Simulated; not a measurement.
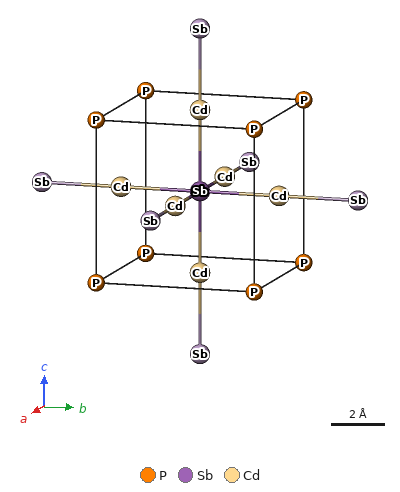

Fig. 1: The structure as given in the input (ball-and-stick view of the cell of the calculation, seen slightly off an axis; neighbours outside the cell are drawn fainter).

Single-point calculation of Cd3SbP

System: Cd3SbP (Pm-3m, 5 atoms in the cell).
Method: DFT PBE, scalar-relativistic, plane waves, PAW, no spin polarisation.

Input file:
```yaml
crystal:
  lattice:
    - [6.3, 0.0, 0.0]
    - [0.0, 6.3, 0.0]
    - [0.0, 0.0, 6.3]
  atoms:
    - { symbol: P, position: [0.0, 0.0, 0.0] }
    - { symbol: Sb, position: [0.5, 0.5, 0.5] }
    - { symbol: Cd, position: [0.5, 0.5, 0.0] }
    - { symbol: Cd, position: [0.5, 0.0, 0.5] }
    - { symbol: Cd, position: [0.0, 0.5, 0.5] }
basis:
  ecutwfc: 420
kpoints:
  mp_grid: { grid: [4, 4, 4] }
hamiltonian:
  xc: pbe
scf:
  occupations: { method: gaussian, width: 0.05 }
output:
  forces: true
  stress: true
  eigenvalues: true
```

Launched with:
```bash
dft run input.yaml --threads 1 --pin off --max-ram 1228MiB --backend cpu --events-out ev --progress --plain --runs-dir out
```

The program's output:
```
Engine: dft, aarch64-unknown-linux-gnu
Pseudopotentials: kind: paw
Pseudopotential: P, paw, valence charge 5, recommended cutoff 420 eV (normal), P.paw
Pseudopotential: Sb, paw, valence charge 15, recommended cutoff 420 eV (normal), Sb.paw
Pseudopotential: Cd, paw, valence charge 20, recommended cutoff 420 eV (normal), Cd.paw
Functional definition: PBE
  parameter kappa = 0.804
  parameter beta = 0.06672455060314922
  exchange = pbe_x(kappa = kappa, mu = beta*pi^2/3)
  correlation = pbe_c(beta = beta)
Crystal: 5 atoms, lattice volume = 250.047 Å³
Basis set: ecut = 420 eV, 4945 PW (Γ), exchange–correlation on 90×90×90 points (8 copies of the dense FFT grid, shifted against one another)
Bands: 48, of which v1, the nominal top of the filled ones, is band 40 counted from 1 (39 counted from 0)
Symmetry: 48 space group operations
Space group: Pm-3m (ITA 221), of the structure as read, at distance tolerance 6.3e-5 Å
k-points: 10 of 64
Non-local potential: P, projectors of the file, l = 0: 2, l = 1: 2, l = 2: 2
Non-local potential: Sb, projectors of the file, l = 0: 2, l = 1: 2, l = 2: 2, l = 3: 2
Non-local potential: Cd, projectors of the file, l = 0: 3, l = 1: 2, l = 2: 2, l = 3: 1
PAW form: soft (Blöchl's): semilocal exchange-correlation on the pseudo side does not see the compensation charge
PAW one-centre angular grid: P, 110 points (default); XC on 64 Gauss nodes
PAW one-centre angular grid: Sb, 590 points (default); XC on 64 Gauss nodes
PAW one-centre angular grid: Cd, 590 points (default); XC on 64 Gauss nodes
Initial density: superposition of atomic densities (neutral atoms: chi_scale 0, normalization atom), corrected by the library's trained network
Initial wavefunctions: pseudopotential atomic-orbital guess
Functional: x = pbe(κ = 0.804, μ = 0.2195149727645171), c = pbe(β = 0.06672455060314922)
SCF iter   1: F=—  HF=-31998.114561 eV  |F-HF|=—  |Δ(HF+E_count)|=         —  Δρ=5.59e-3  dr2=4.51e-1  ethr=1.77e-3  ⟨swp⟩=8.2  Hψ=1931  notcnv=0  defer=2
preconditioner: auto → LDOS  [metal: Δε(μ)=0.007 eV  Ē_g=8.921 eV  σ=0.050 eV  W_gap=0.08  n_scr=56 (ndim 8)  ℏωp=15.9 eV  f_vac=0.213  D(μ)=29.31/eV (n_scr^D=436)  β→1.0]
SCF iter   2: F=—  HF=-31998.075102 eV  |F-HF|=—  |Δ(HF+E_count)|=   3.95e-2  Δρ=2.53e-3  dr2=7.57e-2  ethr=5.64e-4  ⟨swp⟩=2.0  Hψ=623  notcnv=0  defer=14
SCF iter   3: F=—  HF=-31998.084419 eV  |F-HF|=—  |Δ(HF+E_count)|=   9.32e-3  Δρ=2.65e-3  dr2=3.74e-2  ethr=9.46e-5  ⟨swp⟩=2.1  Hψ=737  notcnv=0  defer=14
SCF iter   4: F=—  HF=-31998.078878 eV  |F-HF|=—  |Δ(HF+E_count)|=   5.54e-3  Δρ=9.66e-4  dr2=6.98e-3  ethr=4.68e-5  ⟨swp⟩=2.2  Hψ=743  notcnv=0  defer=14
SCF iter   5: F=—  HF=-31998.079205 eV  |F-HF|=—  |Δ(HF+E_count)|=   3.27e-4  Δρ=2.70e-4  dr2=3.20e-4  ethr=8.73e-6  ⟨swp⟩=2.8  Hψ=842  notcnv=0  defer=14
SCF iter   6: F=—  HF=-31998.079295 eV  |F-HF|=—  |Δ(HF+E_count)|=   9.04e-5  Δρ=1.20e-4  dr2=3.43e-5  ethr=4.00e-7  ⟨swp⟩=2.9  Hψ=790  notcnv=0  defer=14
SCF iter   7: F=—  HF=-31998.079245 eV  |F-HF|=—  |Δ(HF+E_count)|=   4.99e-5  Δρ=2.66e-5  dr2=3.04e-6  ethr=4.29e-8  ⟨swp⟩=2.0  Hψ=798  notcnv=0  defer=14
SCF iter   8: F=—  HF=-31998.079246 eV  |F-HF|=—  |Δ(HF+E_count)|=   7.18e-7  Δρ=1.35e-5  dr2=4.75e-7  ethr=3.80e-9  ⟨swp⟩=2.0  Hψ=757  notcnv=0  defer=14
SCF iter   9: F=-31998.079246 eV  HF=-31998.079246 eV  |F-HF|=4.89e-9  |Δ(HF+E_count)|=   2.99e-8  Δρ=2.40e-6  dr2=1.26e-8  ethr=1.25e-10  ⟨swp⟩=11.2  Hψ=2144  notcnv=0
SCF 1 converged in 9 iterations: F = -31998.079246 eV  dr2 = 1.26e-8
  greatest PAW one-centre occupation: 1.000 electrons in one spin orbital (limit 2), on the Cd atom at site 4 (counted from 0), in its partial waves of l = 0
SCF converged after 9 iterations
Free energy (F): -31998.079246 eV
Harris-Foulkes:  -31998.079246 eV  (|F-HF|=4.89e-9)
Internal energy: -31998.046804 eV  (E = F + TS)
E sigma→0 (E₀):  -31998.063025 eV
Entropy (-TS):   -0.032442 eV (-6.488 meV/atom)
Fermi energy:    3.054882 eV
--- Per-component energies (eV) ---
  E_band       = -2116.430474
  E_kinetic    = 1778.169491
  E_local      = -16788.094422  (includes V_loc(G=0)·N_el)
  E_nonlocal   = 493.701753
  E_hartree    = 7665.212528
  E_xc         = -718.083152
  E_vxc        = -805.136841  (∫ρ·V_xc dr)
  E_paw        = -17395.281089  (= ΣΔE_a)
  E_vpaw       = -2125.504333  (= ΣTr[D̂ρ^β])
  E_aug_tail   = 0.000042  (compensation charges beyond the density's cutoff)
  E_ewald      = -7033.671955
  E_smearing   = -0.032442  (= −TS)
  E_closure    = 0.000000  (closes the sum)
  Σ components = -31998.079246   (vs F -31998.079246, Δ=0.00e0)
--- Forces (eV/Å), atoms counted from 1 ---
  atom   1  P     -0.00000000     0.00000000     0.00000000
  atom   2  Sb     0.00000000    -0.00000000    -0.00000000
  atom   3  Cd    -0.00000000    -0.00000000     0.00000000
  atom   4  Cd    -0.00000000    -0.00000000    -0.00000000
  atom   5  Cd     0.00000000    -0.00000000     0.00000000
  max |Σ_I F_I| component: 2.15e-28 eV/Å
--- Stress (GPa, compression-positive) ---
       -3.815869      -0.000000       0.000000
        0.000000      -3.815869       0.000000
        0.000000       0.000000      -3.815869
  P = ⅓ Tr σ = -3.8159 GPa (-38.159 kbar)
--- Band table (eV; the first three rows and the last of 10) ---
  k-point 0: bands = ["-99.5451", "-99.5451", "-99.5451", "-60.6144", "-60.6144", "-60.6144", "-60.6144", "-60.6144", "-60.6144", "-60.5880", "-60.5880", "-60.5880", "-26.0203", "-26.0203", "-26.0161", "-26.0161", "-26.0161", "-6.7844", "-5.4423", "-5.4423", "-5.4423", "-5.4209", "-5.4209", "-5.3957", "-5.3957", "-5.3700", "-5.3700", "-5.3700", "-5.3478", "-5.3418", "-5.3418", "-5.3418", "-5.1386", "-4.6355", "0.9433", "0.9433", "0.9433", "1.3230", "1.5230", "1.5230", "3.0826", "3.0826", "3.0826", "7.0480", "7.0480", "7.0480", "7.2536", "7.2536"]
  k-point 1: bands = ["-99.5451", "-99.5451", "-99.5451", "-60.6144", "-60.6144", "-60.6144", "-60.6144", "-60.6144", "-60.6144", "-60.5880", "-60.5880", "-60.5880", "-26.0203", "-26.0201", "-26.0161", "-26.0161", "-26.0161", "-6.7004", "-5.4558", "-5.4410", "-5.4299", "-5.4299", "-5.4207", "-5.3951", "-5.3894", "-5.3712", "-5.3710", "-5.3710", "-5.3579", "-5.3579", "-5.3534", "-5.3418", "-5.1192", "-4.7322", "-0.0795", "1.0215", "1.0215", "1.2303", "1.5579", "3.0542", "3.0542", "3.1151", "3.4752", "6.4293", "6.5255", "6.5255", "6.6318", "6.9727"]
  k-point 2: bands = ["-99.5451", "-99.5451", "-99.5451", "-60.6144", "-60.6144", "-60.6144", "-60.6144", "-60.6144", "-60.6144", "-60.5880", "-60.5880", "-60.5880", "-26.0203", "-26.0199", "-26.0161", "-26.0160", "-26.0160", "-6.6024", "-5.5077", "-5.4397", "-5.4205", "-5.3984", "-5.3984", "-5.3962", "-5.3962", "-5.3943", "-5.3796", "-5.3725", "-5.3691", "-5.3691", "-5.3626", "-5.3418", "-5.0856", "-4.8426", "-0.4881", "1.1066", "1.1070", "1.1070", "1.5946", "3.0133", "3.0133", "3.5696", "5.2242", "6.0349", "6.1519", "6.2290", "6.2290", "6.7299"]
  k-point 9: bands = ["-99.5451", "-99.5451", "-99.5451", "-60.6144", "-60.6144", "-60.6144", "-60.6144", "-60.6144", "-60.6144", "-60.5880", "-60.5879", "-60.5879", "-26.0197", "-26.0197", "-26.0160", "-26.0160", "-26.0160", "-5.9861", "-5.5328", "-5.5328", "-5.5328", "-5.4317", "-5.4072", "-5.4072", "-5.4072", "-5.3924", "-5.3924", "-5.3924", "-5.3627", "-5.3627", "-5.3483", "-5.3483", "-5.3483", "-5.0241", "-0.3040", "-0.3040", "-0.3040", "2.5194", "2.5194", "2.5194", "5.3824", "5.3824", "5.3824", "5.3966", "5.3966", "5.3966", "6.9992", "7.0668"]
```

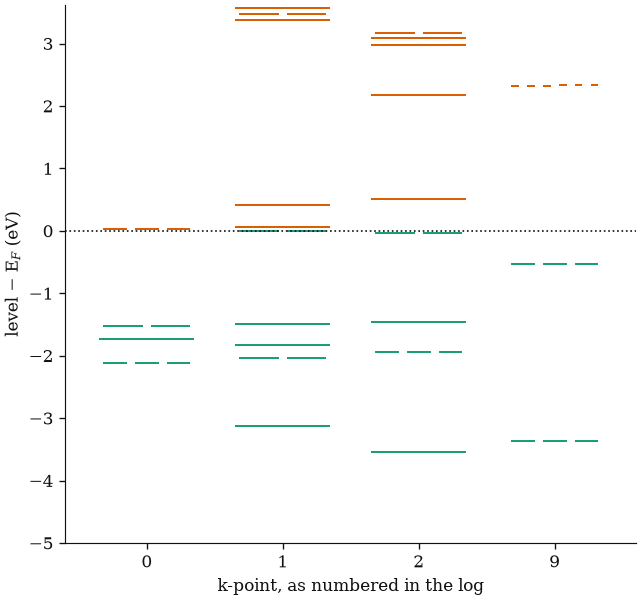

Fig. 2: Kohn–Sham levels near the Fermi level (dotted) at the few k-points that the log prints; levels within 0.02 eV of each other stand side by side. The system is metallic on the full mesh.

Key numbers:

```json
{"quantity": "outcome", "value": "converged"}
{"quantity": "space group (tolerance 0.01 Å)", "value": "Pm-3m (221)"}
{"quantity": "electrons treated", "value": "80"}
{"quantity": "free energy", "value": "−31998.0792 eV"}
{"quantity": "Fermi energy", "value": "3.055 eV"}
{"quantity": "gap on the k-point mesh", "value": "none (metallic)"}
{"quantity": "pressure", "value": "−3.82 GPa"}
{"quantity": "largest force (length of the vector)", "value": "under 0.001 eV/Å"}
{"quantity": "hardware", "value": "1 thread of an Arm (aarch64) CPU, shared host"}
{"quantity": "wall time", "value": "15 s"}
{"quantity": "peak memory", "value": "0.51 GiB"}
```
